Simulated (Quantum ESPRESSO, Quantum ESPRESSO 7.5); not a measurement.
# NiAl(110), 4 layers against a metal electrode: a series in the charge of the slab

Wanted: a table for NiAl(110), 4 layers against a metal electrode against the charge of the slab, and what can be fitted to it.

Calculated with Quantum ESPRESSO 7.5; plane-wave DFT, PBE, GBRV ultrasoft pseudopotentials.

## 1. Set-up

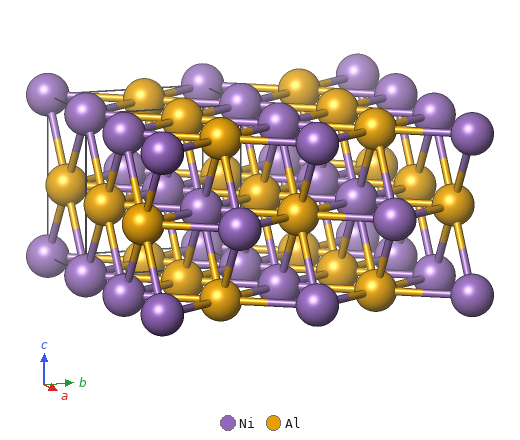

The cell as given, from the side, with the c axis up (nickel purple, aluminium orange). 3×2×1 cells are drawn. Some periodic images of atoms are drawn too.

Set-up: The slab is relaxed neutral, then held. ESM with bc3: vacuum below and a metal electrode about 6 Å above the top atoms. Cold smearing of 0.02 Ry. Charges are set per cell from the starting area. The slabs take the lattice constants of the bulk relaxed by the same program.

Members 2, 3, 4.5, 6, 7 and 8 took the same steps and show in the table alone.

This run has no spin polarisation, although Ni can carry a moment. A spin-polarised state was not tried and may lie lower.

## 2. Variable-cell relaxation of the reference

The bulk crystal is relaxed in cell and atoms; the members are built on its lattice constants.

ref.vc.in reads:

```
&control
  prefix = 'ref.vc'
  outdir = './out'
  pseudo_dir = './pseudo'
  nstep = 40
  forc_conv_thr = 0.0003
  calculation = 'vc-relax'
/
&system
  ibrav = 0
  nat = 4
  ntyp = 2
  ecutwfc = 50
  ecutrho = 250
  occupations = 'smearing'
  smearing = 'mv'
  degauss = 0.02
/
&electrons
  conv_thr = 1e-09
  mixing_beta = 0.4
  electron_maxstep = 120
/
&ions
/
&cell
  press_conv_thr = 0.3
/
ATOMIC_SPECIES
  Ni  58.6934  ni_pbe_v1.4.uspp.F.UPF
  Al  26.9815  al_pbe_v1.uspp.F.UPF
CELL_PARAMETERS angstrom
  2.89000000000000 0.00000000000000 0.00000000000000
  0.00000000000000 4.08707719525824 0.00000000000000
  0.00000000000000 0.00000000000000 4.08707719525824
ATOMIC_POSITIONS crystal
  Ni  0.000000000000 0.000000000000 0.000000000000
  Al  0.500000000000 0.500000000000 0.000000000000
  Ni  0.000000000000 0.500000000000 0.500000000000
  Al  0.500000000000 0.000000000000 0.500000000000
K_POINTS automatic
  14 10 10 0 0 0
```

Started as:

```console
OMP_NUM_THREADS=1 mpirun -n 4 pw.x -nk 4 -in ref.vc.in > ref.vc.out
```

Output:

```text
Program PWSCF v.7.5 starts
[citation notice left out]

     Parallel version (MPI & OpenMP), running on       4 processor cores
     Number of MPI processes:                 4
     Threads/MPI process:                     1

     MPI processes distributed on     1 nodes
[...]
Current dimensions of program PWSCF are:
     Max number of different atomic species (ntypx) = 10
     Max number of k-points (npk) =  40000
     Max angular momentum in pseudopotentials (lmaxx) =  4
     Found identity + (  0.0000 -0.5000 -0.5000) symmetry
     This is a supercell, fractional translations are disabled
     Message from routine setup:
     using ibrav=0 with symmetry is DISCOURAGED, use correct ibrav instead

     K-points division:     npool     =       4
     Subspace diagonalization in iterative solution of the eigenvalue problem:
     a serial algorithm will be used

     G-vector sticks info
     --------------------
     sticks:   dense  smooth     PW     G-vecs:    dense   smooth      PW
     Sum         837     675    203                21707    15597    2713

     Using Slab Decomposition

     bravais-lattice index     =            0
     lattice parameter (alat)  =       5.4613  a.u.
     unit-cell volume          =     325.7768 (a.u.)^3
     number of atoms/cell      =            4
     number of atomic types    =            2
     number of electrons       =        42.00
     number of Kohn-Sham states=           25
     kinetic-energy cutoff     =      50.0000  Ry
     charge density cutoff     =     250.0000  Ry
     scf convergence threshold =      1.0E-09
     mixing beta               =       0.4000
     number of iterations used =            8  plain     mixing
     energy convergence thresh.=      1.0E-04
     force convergence thresh. =      3.0E-04
     press convergence thresh. =      3.0E-01
     Exchange-correlation= SLA  PW   PBE  PBE
                           (   1   4   3   4   0   0   0)
     nstep                     =           40

     celldm(1)=   5.461309  celldm(2)=   0.000000  celldm(3)=   0.000000
     celldm(4)=   0.000000  celldm(5)=   0.000000  celldm(6)=   0.000000

     crystal axes: (cart. coord. in units of alat)
               a(1) = (   1.000000   0.000000   0.000000 )
               a(2) = (   0.000000   1.414214   0.000000 )
               a(3) = (   0.000000   0.000000   1.414214 )

     reciprocal axes: (cart. coord. in units 2 pi/alat)
               b(1) = (  1.000000  0.000000  0.000000 )
               b(2) = (  0.000000  0.707107  0.000000 )
               b(3) = (  0.000000  0.000000  0.707107 )

     PseudoPot. # 1 for Ni read from file:
     ./pseudo/ni_pbe_v1.4.uspp.F.UPF
     Pseudo is Ultrasoft + core correction, Zval = 18.0
     Generated by new atomic code, or converted to UPF format
     Using radial grid of  865 points,  6 beta functions with:
                l(1) =   0
                l(2) =   0
                l(3) =   1
                l(4) =   1
                l(5) =   2
                l(6) =   2
     Q(r) pseudized with 10 coefficients,  rinner =    0.980   0.980   0.980
                                                       0.980   0.980

     PseudoPot. # 2 for Al read from file:
     ./pseudo/al_pbe_v1.uspp.F.UPF
     Pseudo is Ultrasoft + core correction, Zval =  3.0
     Generated by new atomic code, or converted to UPF format
     Using radial grid of  893 points,  3 beta functions with:
                l(1) =   0
                l(2) =   1
                l(3) =   2
     Q(r) pseudized with  8 coefficients,  rinner =    0.900   0.900   0.900
                                                       0.900   0.900

     atomic species   valence    mass     pseudopotential
     Ni               18.00    58.69340     Ni( 1.00)
     Al                3.00    26.98150     Al( 1.00)

     16 Sym. Ops., with inversion, found

   Cartesian axes

     site n.     atom                  positions (alat units)
         1        Ni     tau(   1) = (   0.0000000   0.0000000   0.0000000  )
         2        Al     tau(   2) = (   0.5000000   0.7071068   0.0000000  )
         3        Ni     tau(   3) = (   0.0000000   0.7071068   0.7071068  )
         4        Al     tau(   4) = (   0.5000000   0.0000000   0.7071068  )

     number of k points=   168  Marzari-Vanderbilt smearing, width (Ry)=  0.0200

     Number of k-points >= 100: set verbosity='high' to print them.

     Dense  grid:    21707 G-vectors     FFT dimensions: (  27,  40,  40)

     Smooth grid:    15597 G-vectors     FFT dimensions: (  25,  36,  36)

     Estimated max dynamical RAM per process >      67.96 MB

     Estimated total dynamical RAM >     255.94 MB

     Check: negative core charge=   -0.000005

     Initial potential from superposition of free atoms

     starting charge      37.9951, renormalised to      42.0000
     Starting wfcs are   34 randomized atomic wfcs

     total cpu time spent up to now is        2.0 secs

     per-process dynamical memory:    56.3 Mb

     Self-consistent Calculation

     iteration #  1     ecut=    50.00 Ry     beta= 0.40
     Davidson diagonalization with overlap
     ethr =  1.00E-02,  avg # of iterations =  7.0

     total cpu time spent up to now is        6.8 secs

     total energy              =    -655.61307194 Ry
     estimated scf accuracy    <     109.72128035 Ry

     iteration #  2     ecut=    50.00 Ry     beta= 0.40
[...]
total energy              =    -699.67176196 Ry
     estimated scf accuracy    <      51.65530363 Ry

     iteration #  3     ecut=    50.00 Ry     beta= 0.40
[...]
total energy              =    -700.08892802 Ry
     estimated scf accuracy    <      10.94926714 Ry

     iteration #  4     ecut=    50.00 Ry     beta= 0.40
[...]
total energy              =    -700.84308132 Ry
     estimated scf accuracy    <       2.52313988 Ry

     iteration #  5     ecut=    50.00 Ry     beta= 0.40
[...]
total energy              =    -699.70644473 Ry
     estimated scf accuracy    <       1.99436525 Ry

     iteration #  6     ecut=    50.00 Ry     beta= 0.40
[...]
total energy              =    -700.53098737 Ry
     estimated scf accuracy    <       3.31511221 Ry

     iteration #  7     ecut=    50.00 Ry     beta= 0.40
[...]
total energy              =    -700.53302374 Ry
[...]
Diagonalizing with lowered threshold

     Davidson diagonalization with overlap
     ethr =  5.60E-09,  avg # of iterations =  2.0

     total cpu time spent up to now is      111.1 secs

     total energy              =    -700.16162063 Ry
     estimated scf accuracy    <       0.00000311 Ry

[...]
iteration # 10     ecut=    50.00 Ry     beta= 0.40
[...]
End of self-consistent calculation

     Number of k-points >= 100: set verbosity='high' to print the bands.

     the Fermi energy is    13.5908 ev

!    total energy              =    -700.16162201 Ry
     estimated scf accuracy    <          6.1E-12 Ry
     smearing contrib. (-TS)   =       0.00149741 Ry
     internal energy E=F+TS    =    -700.16311943 Ry

     The total energy is F=E-TS. E is the sum of the following terms:
     one-electron contribution =    -529.26318712 Ry
     hartree contribution      =     286.37731937 Ry
     xc contribution           =     -80.02426423 Ry
     ewald contribution        =    -377.25298745 Ry

     convergence has been achieved in  10 iterations

     Forces acting on atoms (cartesian axes, Ry/au):

     atom    1 type  1   force =     0.00000000    0.00000000    0.00000000
     atom    2 type  2   force =     0.00000000    0.00000000    0.00000000
     atom    3 type  1   force =     0.00000000    0.00000000    0.00000000
     atom    4 type  2   force =     0.00000000    0.00000000    0.00000000

     Total force =     0.000000     Total SCF correction =     0.000000

     Computing stress (Cartesian axis) and pressure

          total   stress  (Ry/bohr**3)                   (kbar)     P=        0.09
   0.00000496   0.00000000   0.00000000            0.73        0.00        0.00
   0.00000000  -0.00000152   0.00000000            0.00       -0.22        0.00
   0.00000000   0.00000000  -0.00000152            0.00        0.00       -0.22

     Energy error            =      1.2E-06 Ry
     Gradient error          =      0.0E+00 Ry/Bohr
     Cell gradient error     =      7.3E-01 kbar

     number of scf cycles    =   3
     number of bfgs steps    =   2

     enthalpy           old  =    -700.1616208505 Ry
     enthalpy           new  =    -700.1616220116 Ry

     CASE: enthalpy          _new < enthalpy          _old

     new trust radius        =       0.0008807841 bohr
     new conv_thr            =            1.0E-11 Ry

     new unit-cell volume =    327.06003 a.u.^3 (    48.46530 Ang^3 )
     density =      5.87086 g/cm^3

CELL_PARAMETERS (angstrom)
   2.895151072   0.000000000   0.000000000
   0.000000000   4.091474203   0.000000000
   0.000000000   0.000000000   4.091474203

ATOMIC_POSITIONS (crystal)
Ni               0.0000000000        0.0000000000        0.0000000000
Al               0.5000000000        0.5000000000        0.0000000000
Ni               0.0000000000        0.5000000000        0.5000000000
Al               0.5000000000        0.0000000000        0.5000000000

[...]
NEW-OLD atomic charge density approx. for the potential
     New effective cutoffs (rho, wfc):  248.97   49.89

     Check: negative core charge=   -0.000005

     total cpu time spent up to now is      137.5 secs

     per-process dynamical memory:    78.4 Mb

[...]
!    total energy              =    -700.16162234 Ry
[...]
Total force =     0.000000     Total SCF correction =     0.000000
[...]
number of bfgs steps    =   3
[...]
new trust radius        =       0.0013403994 bohr
[...]
!    total energy              =    -700.16162275 Ry
[...]
Total force =     0.000000     Total SCF correction =     0.000000
[...]
number of bfgs steps    =   4
[...]
new trust radius        =       0.0012657695 bohr
[...]
!    total energy              =    -700.16162299 Ry
[...]
Total force =     0.000000     Total SCF correction =     0.000000
[...]
Self-consistent Calculation

     iteration #  1     ecut=    50.00 Ry     beta= 0.40
     Davidson diagonalization with overlap
     c_bands:  1 eigenvalues not converged
     c_bands:  3 eigenvalues not converged
     c_bands:  1 eigenvalues not converged
     c_bands:  2 eigenvalues not converged
     c_bands:  1 eigenvalues not converged
     c_bands:  3 eigenvalues not converged
     c_bands:  3 eigenvalues not converged
     c_bands:  1 eigenvalues not converged
     c_bands:  2 eigenvalues not converged
     c_bands:  1 eigenvalues not converged
     c_bands:  1 eigenvalues not converged
     c_bands:  1 eigenvalues not converged
     c_bands:  2 eigenvalues not converged
     c_bands:  2 eigenvalues not converged
     c_bands:  1 eigenvalues not converged
     c_bands:  1 eigenvalues not converged
     c_bands:  1 eigenvalues not converged
     c_bands:  3 eigenvalues not converged
     c_bands:  2 eigenvalues not converged
     c_bands:  2 eigenvalues not converged
     c_bands:  2 eigenvalues not converged
     c_bands:  2 eigenvalues not converged
     c_bands:  1 eigenvalues not converged
     c_bands:  1 eigenvalues not converged
     c_bands:  2 eigenvalues not converged
     c_bands:  2 eigenvalues not converged
     c_bands:  1 eigenvalues not converged
     c_bands:  2 eigenvalues not converged
     c_bands:  2 eigenvalues not converged
     c_bands:  2 eigenvalues not converged
     c_bands:  1 eigenvalues not converged
     c_bands:  3 eigenvalues not converged
     c_bands:  1 eigenvalues not converged
     c_bands:  2 eigenvalues not converged
     c_bands:  1 eigenvalues not converged
     ethr =  1.00E-06,  avg # of iterations = 19.8

     total cpu time spent up to now is      235.9 secs

     total energy              =    -655.53425366 Ry
     estimated scf accuracy    <     109.91449547 Ry

[...]
iteration # 32     ecut=    50.00 Ry     beta= 0.40
[...]
End of self-consistent calculation

     Number of k-points >= 100: set verbosity='high' to print the bands.

     the Fermi energy is    13.5868 ev

!    total energy              =    -700.16162778 Ry
     estimated scf accuracy    <          3.3E-13 Ry
     smearing contrib. (-TS)   =       0.00150452 Ry
     internal energy E=F+TS    =    -700.16313230 Ry

     The total energy is F=E-TS. E is the sum of the following terms:
     one-electron contribution =    -529.31236040 Ry
     hartree contribution      =     286.39666535 Ry
     xc contribution           =     -80.02370118 Ry
     ewald contribution        =    -377.22373606 Ry

     convergence has been achieved in  32 iterations

     Forces acting on atoms (cartesian axes, Ry/au):

     atom    1 type  1   force =     0.00000000    0.00000000    0.00000000
     atom    2 type  2   force =     0.00000000    0.00000000    0.00000000
     atom    3 type  1   force =     0.00000000    0.00000000    0.00000000
     atom    4 type  2   force =     0.00000000    0.00000000    0.00000000

     Total force =     0.000000     Total SCF correction =     0.000000

     Computing stress (Cartesian axis) and pressure

          total   stress  (Ry/bohr**3)                   (kbar)     P=       -0.27
  -0.00000165   0.00000000   0.00000000           -0.24        0.00        0.00
   0.00000000  -0.00000196   0.00000000            0.00       -0.29        0.00
   0.00000000   0.00000000  -0.00000196            0.00        0.00       -0.29

[...]
=------------------------------------------------------------------------------=
   JOB DONE.
=------------------------------------------------------------------------------=
```

Run time: 5.3 min. Hardware: 4 MPI ranks of Arm Neoverse V1, shared host; peak memory 0.42 GiB; 21 min of CPU time.

Relaxation path:

| step | energy less that of the first step (eV) | largest force (eV/Å) | volume (Å³) |
| --- | --- | --- | --- |
| 1 | 0.0000 | 0.0000 | 48.28 |
| 2 | -0.0003 | 0.0000 | 48.43 |
| 3 | -0.0004 | 0.0000 | 48.46 |
| 4 | -0.0004 | 0.0000 | 48.47 |
| 5 | -0.0004 | 0.0000 | 48.47 |
| 6 | -0.0004 | 0.0000 | 48.47 |
| 7 | -0.0004 | 0.0000 | 48.47 |

| cell as run | before | after | change |
| --- | --- | --- | --- |
| a (Å) | 2.890 | 2.897 | +0.3 % |
| b (Å) | 4.087 | 4.090 | +0.1 % |
| c (Å) | 4.087 | 4.090 | +0.1 % |
| volume (Å³/atom) | 12.07 | 12.12 | +0.4 % |

Final coordinates:

```cif
data_structure
_symmetry_space_group_name_H-M 'P 1'
_symmetry_Int_Tables_number 1
_cell_length_a 2.8972
_cell_length_b 4.0901
_cell_length_c 4.0901
_cell_angle_alpha 90.000
_cell_angle_beta 90.000
_cell_angle_gamma 90.000
_cell_volume 48.47
loop_
_atom_site_label
_atom_site_type_symbol
_atom_site_fract_x
_atom_site_fract_y
_atom_site_fract_z
_atom_site_occupancy
Ni1 Ni 0.00000 0.00000 0.00000 1
Al2 Al 0.50000 0.50000 0.00000 1
Ni3 Ni 0.00000 0.50000 0.50000 1
Al4 Al 0.50000 0.00000 0.50000 1
```

 The last row is no step: it is a fresh SCF in the final cell with a new plane-wave basis, -0 meV from the row before.

This step gave:

```
free energy  : -9526.1842 eV
Fermi energy : 13.59 eV
```

(Part 1 of 4 ends here.)

[Logs are printed without paths, hosts, clocks, repeated set-up lines and the standing remarks that a program may print on its own settings, such as how far it seeks lower states.]

[Hosts, paths, dates, database ids (printed as entryN), source tags and the programs' standing remarks are cut or masked in the printed files.]

[Maps of the electrostatic potential energy from the unnamed code leave out the sawtooth potential of an applied field or a dipole correction, so their vacuum need not be flat; planar profiles and work functions include it.]
